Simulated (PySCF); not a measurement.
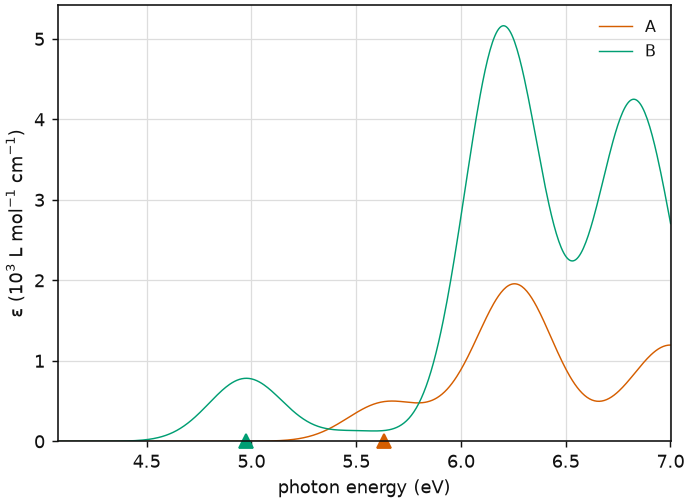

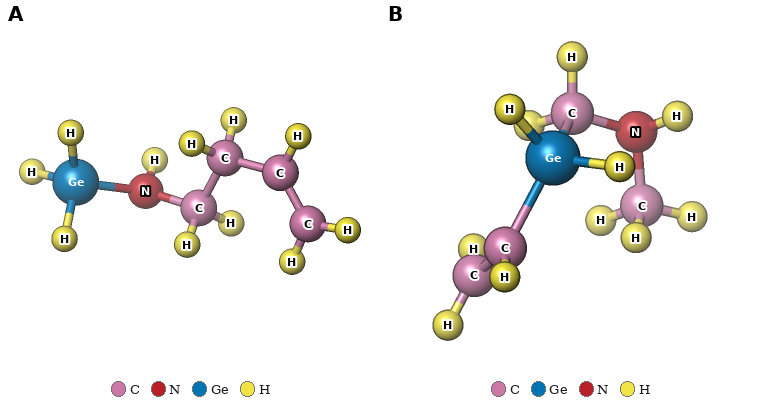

Related molecules: A is C₄H₁₁GeN, SMILES C=CCC[NH][GeH3], singlet; B is C₄H₁₁GeN, SMILES C=[CH][GeH2][CH2]NC, singlet. Vertical TDDFT absorption, PBE0/def2-SVPD with PySCF 2.14.0, at a GFN2-xTB geometry (no frequency check); Gaussians of 1/e half-width 0.25 eV, triangles mark S1, and the range ends where the computed states of one molecule run out.

Question: How does the lowest singlet move?

Answer: A: 5.63 eV (f = 0.007, mainly HOMO → LUMO (76 %)); B: 4.97 eV (f = 0.012, mainly HOMO → LUMO (99 %)). From A to B it shifts 0.66 eV to the red.

Question: And the brightest state of each within the range drawn?

Answer: A: S3 at 6.26 eV, f = 0.03; B: S4 at 6.20 eV, f = 0.07.

Caveats, for all or some of the runs: core orbitals are frozen in the response; one conformer of a flexible molecule; states above the negative HOMO energy depend on the basis; the tight-binding geometry is rougher than a DFT one and adds to the error.

Of two timed runs behind this (TDDFT PBE0/def2-SVPD; inputs of 17 atoms), the shorter took 55 s of wall time and the longer 62 s, on one thread of Arm Neoverse V1. The hosts were shared, so the times are rough.
